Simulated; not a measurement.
Run report: GaSbN2, single-point calculation

- system: GaSbN2 (slab, 4 atoms in the cell)
- method: DFT PBE+D3(BJ), scalar-relativistic, plane waves, PAW, PAW set soft_1, no spin polarisation

Figures and captions count atoms from 1; the log counts them from 0 in places.

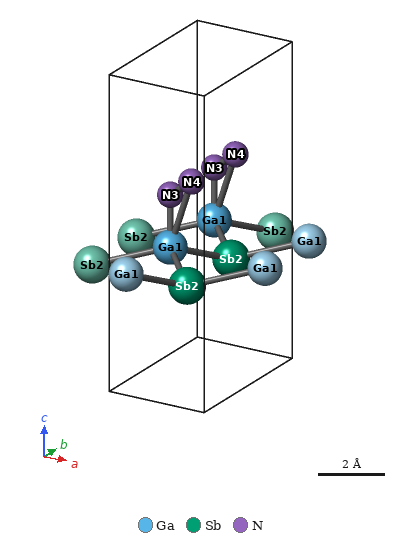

**Figure 1.** The structure (ball-and-stick view of the 1 × 2 repeat of the cell, with the vacuum cut short, seen slightly off an axis; neighbours outside the cell are drawn fainter; atoms are numbered from 1 in the order of the input). An atom can appear more than once, as a periodic image. Near neighbours in the periodic cell (some may lie outside the picture): Ga has 2 N at 1.64 to 2.40 Å and 3 Sb at 2.61 Å; Sb has 3 Ga at 2.61 Å; N has 1 Ga at 1.64 to 2.40 Å and 1 N at 1.12 Å.

### Input file
```yaml
crystal:
  lattice:
    - [4.3491655207, 0.0, 0.0]
    - [-2.1745827604, 3.7664878262, 0.0]
    - [0.0, 0.0, 18.7051453226]
  atoms:
    - { symbol: Ga, position: [0.3333333333, 0.6666666667, 0.2515428371] }
    - { symbol: Sb, position: [0.6666666667, 0.3333333333, 0.2138449037] }
    - { symbol: "N", position: [0.3333333333, 0.6666666667, 0.3392192476] }
    - { symbol: "N", position: [0.5563527718, 0.6666666667, 0.3691575341] }
basis:
  ecutwfc: 420
kpoints:
  mp_grid: { grid: [6, 6, 1] }
hamiltonian:
  xc: pbe
  pseudopotentials: { kind: paw, paw: { folder: soft_1 } }
  dispersion: d3bj
scf:
  occupations: { method: gaussian, width: 0.05 }
output:
  forces: true
  eigenvalues: true
  write_density: true
  write_potential: true
  elf: true
  volumetric_format: npy
efield:
  axis: 3
  dipole_correction: true
  ramp_width: 0.04
```

Machine: 1 thread of Arm Neoverse V1, 24 GiB of memory available, shared host.

Run as:
```bash
dft run input.yaml --threads 1 --pin off --max-ram 3072MiB --backend cpu --events-out ev --progress --plain --runs-dir out
```

### The program's output
```
Engine: dft, aarch64-unknown-linux-gnu
Pseudopotentials: kind: paw
Pseudopotential: Ga, paw, valence charge 13, recommended cutoff 420 eV (normal), [file]
Pseudopotential: Sb, paw, valence charge 15, recommended cutoff 420 eV (normal), [file]
Pseudopotential: N, paw, valence charge 5, recommended cutoff 420 eV (normal), [file]
Functional definition: PBE
  parameter kappa = 0.804
  parameter beta = 0.06672455060314922
  exchange = pbe_x(kappa = kappa, mu = beta*pi^2/3)
  correlation = pbe_c(beta = beta)
Crystal: 4 atoms, lattice volume = 306.410 Å³
Basis set: ecut = 420 eV, 6021 PW (Γ), exchange–correlation on 60×60×256 points (8 copies of the dense FFT grid, shifted against one another)
Bands: 23, of which v1, the nominal top of the filled ones, is band 19 counted from 1 (18 counted from 0)
Symmetry: 1 space group operations
Space group: P1 (ITA 1), of the structure as read, at distance tolerance 6.7e-5 Å
k-points: 20 of 36 (time reversal used)
Non-local potential: Ga, projectors of the file, l = 0: 2, l = 1: 2, l = 2: 3, l = 3: 1
Non-local potential: Sb, projectors of the file, l = 0: 2, l = 1: 2, l = 2: 2, l = 3: 1
Non-local potential: N, projectors of the file, l = 0: 2, l = 1: 2, l = 2: 1
PAW form: soft (Blöchl's): semilocal exchange-correlation on the pseudo side does not see the compensation charge
PAW one-centre angular grid: Ga, 590 points (default); XC on 64 Gauss nodes
PAW one-centre angular grid: Sb, 590 points (default); XC on 64 Gauss nodes
PAW one-centre angular grid: N, 110 points (default); XC on 64 Gauss nodes
Initial density: superposition of atomic densities (neutral atoms: chi_scale 0, normalization atom)
Initial wavefunctions: pseudopotential atomic-orbital guess
Functional: x = pbe(κ = 0.804, μ = 0.2195149727645171), c = pbe(β = 0.06672455060314922)
SCF iter   1: F=—  HF=-11033.552162 eV  |F-HF|=—  |Δ(HF+E_count)|=         —  Δρ=3.76e-2  dr2=3.01e0  ethr=3.10e-3  p=0.000 e·Å  D=4.46e-6 V/Å  ΔV_dip=-0.00 eV  dr2_dipole=7.55e-3  V_vac-E_F(+/−)=6.06/6.06 eV  ⟨swp⟩=7.3  Hψ=2506  notcnv=0
efield: sawtooth ramp at fractional position 0.7715 (placed from the atoms, in the widest stretch of the axis that holds none; the zero of the levels goes with the place), width 0.0400; the density the first Hamiltonian is built on has a dipole p = 0.000 e·Å; the dipole correction subtracts the counter field D = 4.46e-6 V/Å, which shifts the + side's vacuum level by -0.00 eV against the − side's; the planar-averaged density in the ramp window peaks in size at 4.5e-6 e/Å³
preconditioner: auto → LDOS  [metal: Δε(μ)=0.036 eV  Ē_g=11.922 eV  σ=0.050 eV  W_gap=0.37  n_scr=40 (ndim 8)  ℏωp=10.8 eV  f_vac=0.670  D(μ)=2.38/eV (n_scr^D=6)  β→1.0]
SCF iter   2: F=—  HF=-11032.680138 eV  |F-HF|=—  |Δ(HF+E_count)|=   8.72e-1  Δρ=1.55e-2  dr2=5.93e-1  ethr=3.10e-3  p=0.158 e·Å  D=9.36e-2 V/Å  ΔV_dip=-1.75 eV  dr2_dipole=2.27e-2  V_vac-E_F(+/−)=4.02/5.77 eV  ⟨swp⟩=3.0  Hψ=1053  notcnv=0
SCF iter   3: F=—  HF=-11032.620315 eV  |F-HF|=—  |Δ(HF+E_count)|=   5.98e-2  Δρ=4.33e-3  dr2=4.87e-2  ethr=1.56e-3  p=0.136 e·Å  D=8.01e-2 V/Å  ΔV_dip=-1.50 eV  dr2_dipole=1.44e-3  V_vac-E_F(+/−)=4.26/5.76 eV  ⟨swp⟩=3.0  Hψ=1052  notcnv=0
SCF iter   4: F=—  HF=-11032.599560 eV  |F-HF|=—  |Δ(HF+E_count)|=   2.08e-2  Δρ=2.11e-3  dr2=1.31e-2  ethr=1.28e-4  p=0.141 e·Å  D=8.33e-2 V/Å  ΔV_dip=-1.56 eV  dr2_dipole=5.39e-4  V_vac-E_F(+/−)=4.17/5.73 eV  ⟨swp⟩=3.1  Hψ=829  notcnv=0
SCF iter   5: F=—  HF=-11032.594424 eV  |F-HF|=—  |Δ(HF+E_count)|=   5.14e-3  Δρ=7.97e-4  dr2=2.00e-3  ethr=3.44e-5  p=0.144 e·Å  D=8.52e-2 V/Å  ΔV_dip=-1.59 eV  dr2_dipole=6.53e-6  V_vac-E_F(+/−)=4.10/5.70 eV  ⟨swp⟩=2.1  Hψ=803  notcnv=0
SCF iter   6: F=—  HF=-11032.594318 eV  |F-HF|=—  |Δ(HF+E_count)|=   1.06e-4  Δρ=2.10e-4  dr2=1.93e-4  ethr=5.27e-6  p=0.143 e·Å  D=8.45e-2 V/Å  ΔV_dip=-1.58 eV  dr2_dipole=6.28e-7  V_vac-E_F(+/−)=4.10/5.68 eV  ⟨swp⟩=2.0  Hψ=779  notcnv=0
SCF iter   7: F=—  HF=-11032.594424 eV  |F-HF|=—  |Δ(HF+E_count)|=   1.06e-4  Δρ=6.55e-5  dr2=2.55e-5  ethr=5.09e-7  p=0.142 e·Å  D=8.37e-2 V/Å  ΔV_dip=-1.57 eV  dr2_dipole=1.36e-6  V_vac-E_F(+/−)=4.10/5.66 eV  ⟨swp⟩=2.0  Hψ=752  notcnv=0
SCF iter   8: F=—  HF=-11032.594559 eV  |F-HF|=—  |Δ(HF+E_count)|=   1.34e-4  Δρ=1.51e-5  dr2=6.95e-7  ethr=6.70e-8  p=0.142 e·Å  D=8.36e-2 V/Å  ΔV_dip=-1.56 eV  dr2_dipole=1.62e-9  V_vac-E_F(+/−)=4.10/5.66 eV  ⟨swp⟩=2.0  Hψ=608  notcnv=0
SCF iter   9: F=-11032.594561 eV  HF=-11032.594560 eV  |F-HF|=1.58e-7  |Δ(HF+E_count)|=   1.73e-6  Δρ=4.27e-6  dr2=7.50e-8  ethr=2.63e-10  p=0.141 e·Å  D=8.35e-2 V/Å  ΔV_dip=-1.56 eV  dr2_dipole=3.13e-9  V_vac-E_F(+/−)=4.10/5.66 eV  ⟨swp⟩=14.2  Hψ=4360  notcnv=0
SCF 1 converged in 9 iterations: F = -11032.594561 eV  dr2 = 7.50e-8
  greatest PAW one-centre occupation: 0.995 electrons in one spin orbital (limit 2), on the Ga atom at site 0 (counted from 0), in its partial waves of l = 2
```

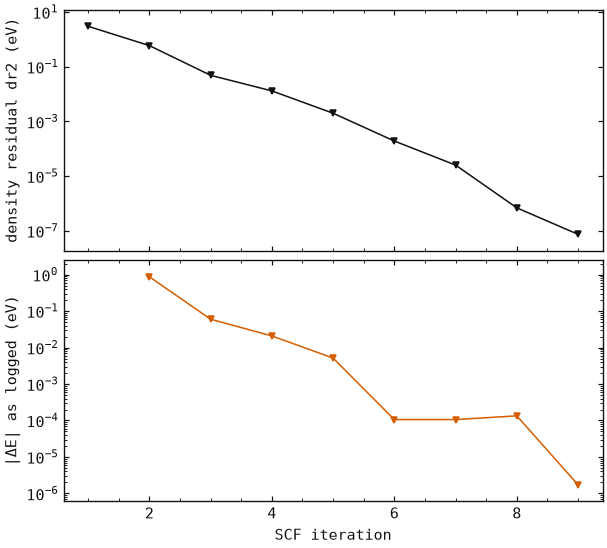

**Figure 2.** Convergence of the self-consistent field: density residual dr2 and size of the energy change against the SCF iteration. The residual falls at every step.

```
WARN: The output density's exchange-correlation potential varies sharply where the density is thin. Do not read a vacuum level from v_tot or v_xc, or from such a field of the output density. On a cell that repeats whose density bears no net charge and no dipole along the vacuum's axis use v_es (v_loc + v_h of the components); under efield.dipole_correction with no amplitude use v_es + v_field, which holds any external_charges[].barrier, or the levels of the report's work_function block, which leave it out; under a non-zero efield.amplitude the vacuum is tilted and has no level; on a cell that repeats and bears such a dipole with no correction it is tilted too, and efield.dipole_correction with no amplitude gives each side of its ramp a level where efield: is served; in a cell that repeats whose density bears a net charge (total_charge, or a fill off its count) it is curved and has none; of a slab under crystal.periodic whose density bears no net charge use v_es, which has a level on each side, short of where the two are joined; of another it falls or rises all the way out and has none; of a slab beside external_charges read slab_vacuum_level instead, which it has where they leave it neutral. The grid or the basis barely resolves most such structure, and the values can differ between equally converged runs; as a rule a tighter scf.convergence.dr2_threshold does not remove it. Where the density itself ripples (under the LDA too) a higher basis.ecutwfc lessens it. The files hold the spikes' plane waves up to the density's cutoff. Files: v_tot_of_output_density and the like, and their columns of v_z.tsv (output.write_potential); v_xc_of_output_density and the like, and their columns of v_comp_z.tsv (output.write_potential_components). Measured: with its Gaussian average of σ = 0.25 Å subtracted twice, the exchange-correlation potential is over 0.1 eV at 200 of the grid points where the equally averaged density (valence and model cores) is under 1e-3 e/Å³, and 0.369 eV at the most among them, at an averaged density of 9.0e-4 e/Å³. The input density's (outcome.potential() and, of a run that writes arrays, v_tot and v_xc) is over 0.1 eV, so measured, at 977 points of its own thin density, 0.370 eV at the most. See output.write_potential in the manual, Limitations
SCF converged after 9 iterations
Free energy (F): -11032.594561 eV
Harris-Foulkes:  -11032.594560 eV  (|F-HF|=1.58e-7)
Internal energy: -11032.592264 eV  (E = F + TS)
E sigma→0 (E₀):  -11032.593412 eV
Entropy (-TS):   -0.002296 eV (-0.574 meV/atom)
Fermi energy:    -1.845895 eV
Dipole field:    D = 0.083605 V/Å  (p = 0.141571 e·Å, saw-weighted, corrected)
Work function:   Φ+ = 4.0952 eV   Φ− = 5.6590 eV
Levels:          The Fermi level and band energies are counted from a zero that moves with the ramp; work functions are not
--- Per-component energies (eV) ---
  E_band       = -649.731378
  E_kinetic    = 530.575855
  E_local      = -19571.772462  (includes V_loc(G=0)·N_el)
  E_nonlocal   = 372.026379
  E_hartree    = 9557.832638
  E_xc         = -277.410645
  E_vxc        = -292.143676  (∫ρ·V_xc dr)
  E_paw        = -6792.172840  (= ΣΔE_a)
  E_vpaw       = -805.754779  (= ΣTr[D̂ρ^β])
  E_aug_tail   = 0.001625  (compensation charges beyond the density's cutoff)
  E_efield     = 0.005918  (sawtooth field / dipole correction)
  E_vefield    = 1.665500  (∫n·V_field dr)
  E_ewald      = 5148.826230
  E_disp       = -0.504963  (pairwise vdW)
  E_smearing   = -0.002296  (= −TS)
  E_closure    = -0.000000  (closes the sum)
  Σ components = -11032.594561   (vs F -11032.594561, Δ=0.00e0)
--- Forces (eV/Å), atoms counted from 1 ---
  atom   1  Ga    -0.89761401     0.01046995    -9.81273178
  atom   2  Sb     0.03418657    -0.34125892    -1.49890324
  atom   3  N     -0.64606169     0.61552669     8.84937677
  atom   4  N      1.50953743    -0.28469962     2.46225877
  max |Σ_I F_I| component: 4.83e-5 eV/Å
--- Band table (eV; the first three rows and the last of 20) ---
  k-point 0: bands = ["-29.7914", "-29.7845", "-29.6726", "-29.6622", "-29.6370", "-26.4952", "-18.0316", "-17.0708", "-17.0592", "-16.8641", "-16.8548", "-13.8101", "-11.1706", "-9.8875", "-9.7814", "-8.9362", "-2.5164", "-2.1982", "-2.0027", "-1.8417", "-0.4847", "-0.0124", "1.7925"]
  k-point 1: bands = ["-29.7916", "-29.7835", "-29.6727", "-29.6623", "-29.6366", "-26.4922", "-18.0312", "-17.0733", "-17.0603", "-16.8652", "-16.8529", "-13.7066", "-11.1100", "-9.9891", "-9.7258", "-8.9159", "-3.9319", "-2.3755", "-2.2350", "-1.6223", "-0.7631", "1.1114", "2.1065"]
  k-point 2: bands = ["-29.7922", "-29.7814", "-29.6727", "-29.6624", "-29.6357", "-26.4864", "-18.0304", "-17.0787", "-17.0622", "-16.8719", "-16.8445", "-13.4901", "-10.9316", "-10.1774", "-9.6051", "-8.9052", "-5.6614", "-2.9288", "-2.0894", "-1.7000", "-0.5511", "0.9404", "2.9089"]
  k-point 19: bands = ["-29.7880", "-29.7846", "-29.6735", "-29.6623", "-29.6350", "-26.4809", "-18.0347", "-17.0725", "-17.0692", "-16.8820", "-16.8363", "-13.4805", "-10.7368", "-10.2389", "-9.7080", "-8.6186", "-6.3785", "-3.3431", "-1.9551", "-1.0102", "-0.7808", "0.5349", "2.9473"]
```

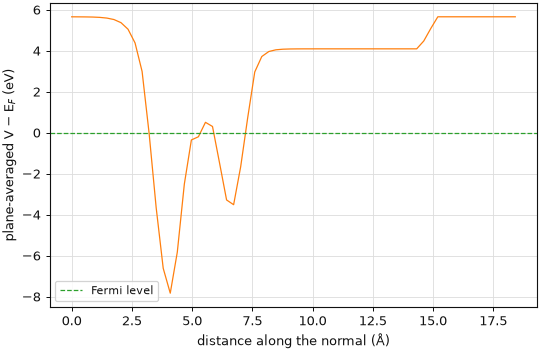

**Figure 3.** Plane average of the electrostatic potential energy of an electron across the cell, from the Fermi level. The vacuum level lies 4.10 eV above the Fermi level on the upper side and 5.66 eV on the lower.

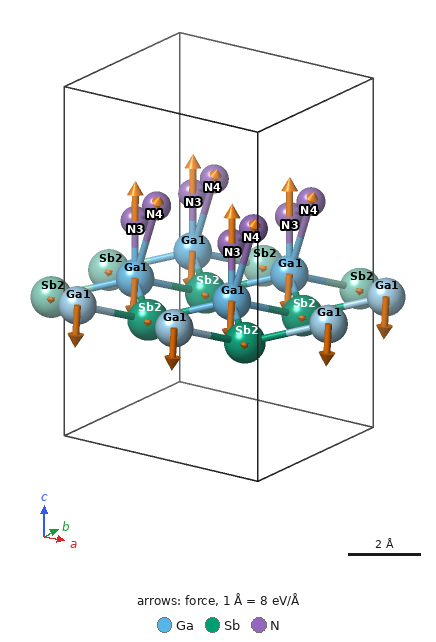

**Figure 4.** Forces on the atoms as orange arrows (ball-and-stick view of the 2 × 2 repeat of the cell, with the vacuum cut short, seen slightly off an axis; neighbours outside the cell are drawn fainter; atoms are numbered from 1 in the order of the input). The largest act on Ga1 (9.85 eV/Å); N3 (8.89 eV/Å). The geometry is not a stationary point of this energy.

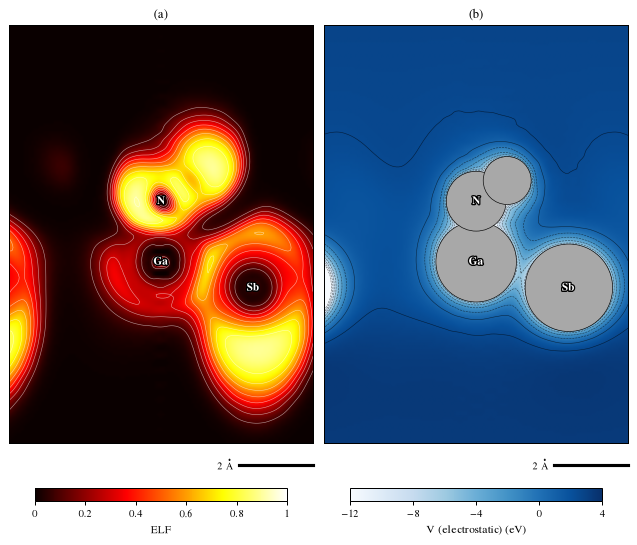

**Figure 5.** (a) ELF; (b) electrostatic potential energy of an electron on the (110) plane of the calculation cell, a cut from vacuum to vacuum. Grey discs, where drawn, cover atomic cores. Atoms in the plane: Ga, Sb and N. Ga–N (1.64 Å): the ELF is about 0.50 at the midpoint. Ga–Sb (2.61 Å): the ELF peaks at about 0.70 between the atoms. The fields are those of the smooth PAW valence density.

### Results in brief

- outcome: converged
- electrons treated: 38
- free energy: −11032.5946 eV
- work function, top face: 4.10 eV
- work function, bottom face: 5.66 eV
- Fermi energy: −1.846 eV
- gap on the k-point mesh: 0.04 eV
- work function (upper face): 4.10 eV
- largest force (length of the vector): 9.854 eV/Å
- wall time: 18 s
- peak memory: 0.47 GiB

### Remarks

Warnings of the run: the exchange-correlation potential is rough where the density is thin.
